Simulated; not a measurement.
# C₂H₇AlGeO (SMILES [CH3][GeH]1[CH2][O][AlH]1): what the fields show

Input file:

```
crystal:
  periodic: [false, false, false]
  atoms:
    - {symbol: C, position_ang: [-1.806798, 0.566196, -0.692538]}
    - {symbol: Ge, position_ang: [-0.060526, -0.327202, -0.672375]}
    - {symbol: C, position_ang: [0.600972, -0.845998, 1.167808]}
    - {symbol: O, position_ang: [1.829520, -0.125215, 1.311855]}
    - {symbol: Al, position_ang: [2.063240, 0.764962, -0.144879]}
    - {symbol: H, position_ang: [-2.596100, -0.151319, -0.462405]}
    - {symbol: H, position_ang: [-1.831952, 1.367666, 0.046423]}
    - {symbol: H, position_ang: [-2.002323, 0.992654, -1.677122]}
    - {symbol: H, position_ang: [-0.113111, -1.529029, -1.643993]}
    - {symbol: H, position_ang: [0.783365, -1.920849, 1.258225]}
    - {symbol: H, position_ang: [-0.103174, -0.548638, 1.951694]}
    - {symbol: H, position_ang: [3.313890, 1.701570, -0.408595]}
basis:
  gaussian: {orbitals: def2-TZVPP}
hamiltonian: {xc: pbe0, dispersion: d4}
output: {orbitals: {seedname: orbitals}}
```

Launched as:

```sh
dft run in.yaml --threads 4 --pin off --events-out ev --progress --plain --max-ram 10444MiB
```

Geometry: PBE0-D4/def2-TZVP.

The calculation used an electronic-structure code, RKS PBE0-D4/def2-TZVPP.

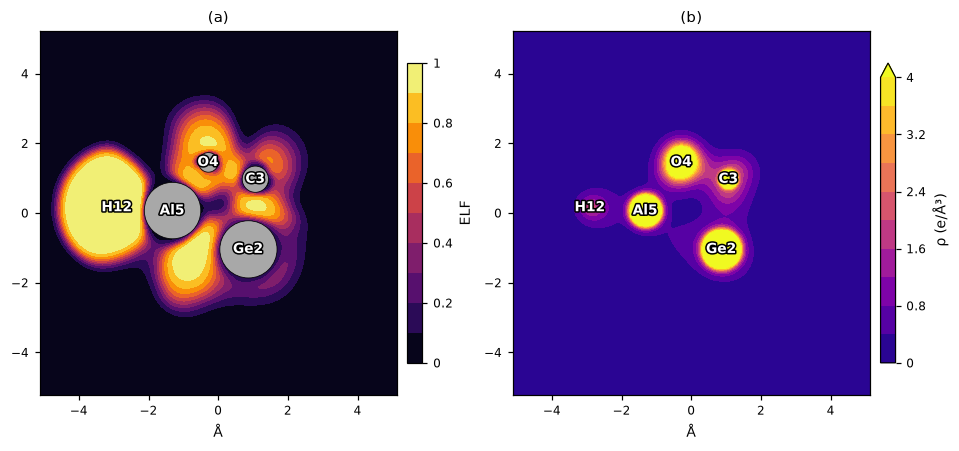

Figure 1. (a) electron localisation function; (b) electron density on the plane of atoms Ge2, Al5 and O4. Grey discs cover the atomic cores in the ELF map.

Question: Interpret the plot.

Answer:
- The section cuts through Ge, C, O, Al and H sites.
- C–O (1.43 Å): ρ is about 1.9 e/Å³ halfway, with its minimum of 1.7 e/Å³ about 0.5 Å from C; the ELF peaks at about 0.85 between the atoms; a polar covalent bond.
- Al–O (1.72 Å): ρ is about 0.89 e/Å³ halfway; the ELF peaks at about 0.90 in the valence shell of O, 0.6 Å from its nucleus, and is about 0.50 at the midpoint.
- Al–Ge (2.45 Å): ρ is about 0.45 e/Å³ halfway; the ELF peaks at about 0.85 between the atoms: a covalent bond.
- C–Ge (2.02 Å): ρ at the midpoint is about 0.81 e/Å³; the ELF peaks at about 0.95 in the valence shell of C, 0.8 Å from its nucleus, and is about 0.75 at the midpoint.
- The ELF also peaks beside O4, away from the bonds: lone-pair regions.

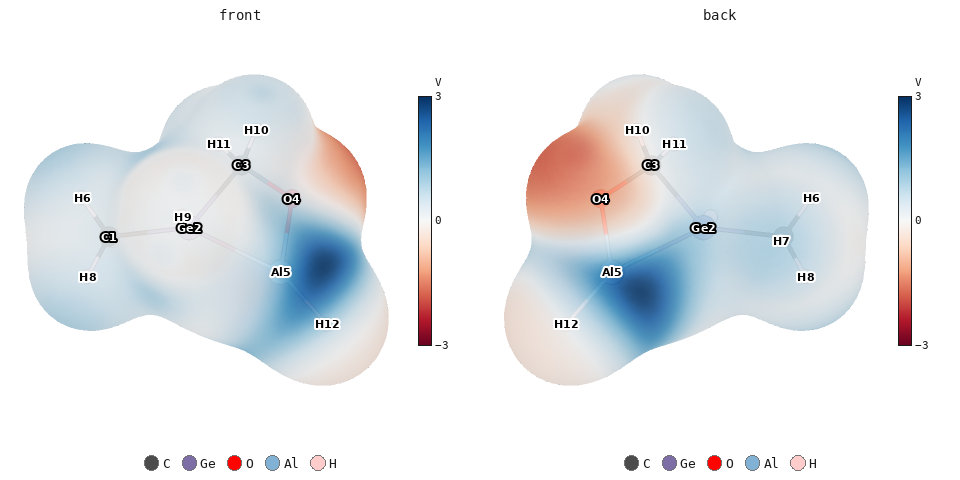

Figure 2. The electrostatic potential painted on the density surface at 0.002 e/bohr³, seen from the front and from behind; red is negative and blue positive.

Question: Describe the electrostatic potential map.

Answer: The most negative region (about −1.7 V) lies over O4, the most positive (about +2.8 V) over Al5. O4 is a likely acceptor of a hydrogen bond.

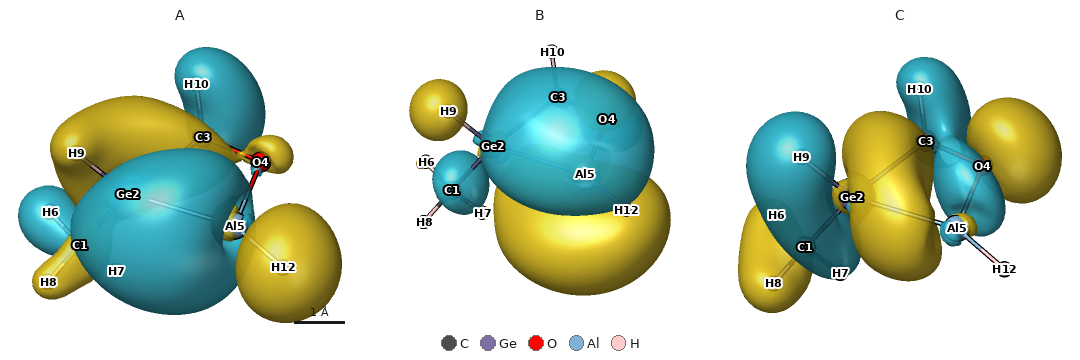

Figure 3. Three frontier orbitals at ±0.06 Å⁻³ᐟ² (yellow and cyan are the two phases), in no order.

Question: Order the three orbitals by energy and name them.

Answer: C is the HOMO−1 (−7.30 eV). It lies mainly on O4 (about 40 %), Ge2 (about 20 %), C3 (about 15 %), C1 (about 10 %) and Al5 (about 10 %). A is the HOMO (−6.76 eV). By Hirshfeld shares it lies mainly on Ge2 (about 35 %), Al5 (about 25 %), C3 (about 15 %) and H12 (about 10 %). B is the LUMO (−1.37 eV). Its weight (Hirshfeld) is mainly on Al5 (about 65 %), Ge2 (about 15 %) and O4 (about 5 %).

Question: What is the HOMO–LUMO gap?

Answer: 5.39 eV between the orbital energies.

Time and hardware: the PBE0-D4/def2-TZVPP single point behind this (12 atoms in its input) needed 5.5 s of wall time on 4 threads of Arm Neoverse V2. The host was shared with other jobs. The program was a development build.
